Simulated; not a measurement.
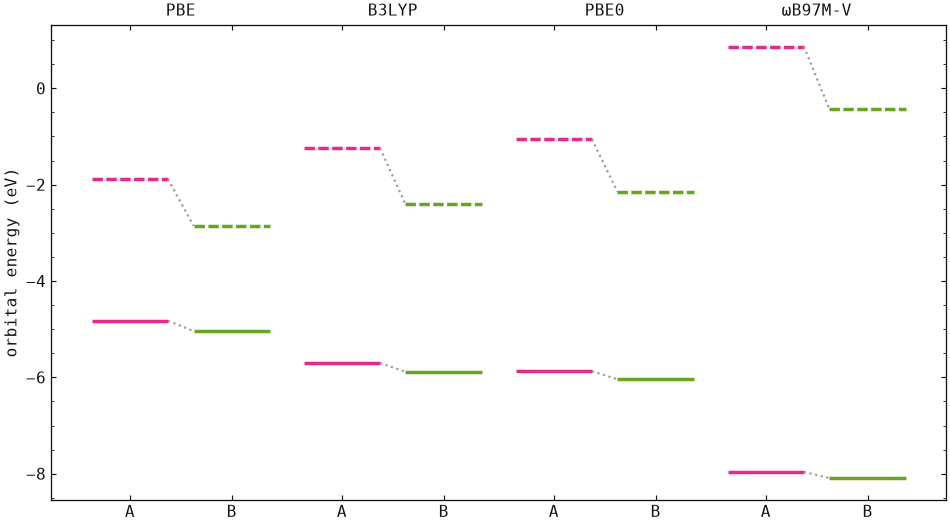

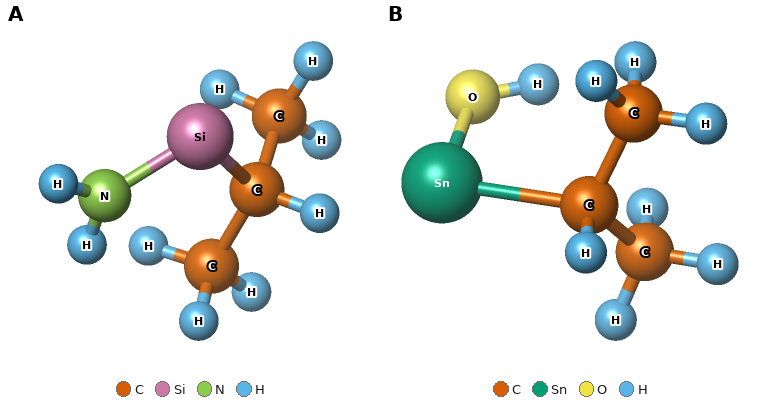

One change: A, C₃H₉NSi (SMILES CC(C)[Si]N), becomes B, C₃H₈OSn (SMILES C[CH](C)[Sn][OH]). SiNH₂ (bound through Si) on C is replaced by SnHO (bound through Sn). HOMO (solid) and LUMO (dashed) computed in def2-TZVPP at PBE0-D4/def2-TZVP geometries, both minima by their frequencies, gas phase. Empty levels above zero depend strongly on the basis.

### What does the change do to HOMO and LUMO?

PBE: the HOMO falls by 0.21 eV, the LUMO falls by 0.97 eV, and the separation goes from 2.94 to 2.18 eV. B3LYP: the HOMO falls by 0.18 eV, the LUMO falls by 1.16 eV, and the separation goes from 4.46 to 3.48 eV. PBE0: the HOMO falls by 0.17 eV, the LUMO falls by 1.09 eV, and the separation goes from 4.81 to 3.89 eV. ωB97M-V: the HOMO falls by 0.13 eV, the LUMO falls by 1.30 eV, and the separation goes from 8.83 to 7.66 eV.

### Do the functionals agree on the effect?

They agree on the direction for both levels; the HOMO shift lies between −0.21 and −0.13 eV and the LUMO shift between −1.30 and −0.97 eV, while the separations themselves differ by up to 5.9 eV between functionals.

Known limits of this run: core potentials past krypton; spin-orbit coupling is left out, and with Sn it can shift these values; one conformer of each flexible molecule.
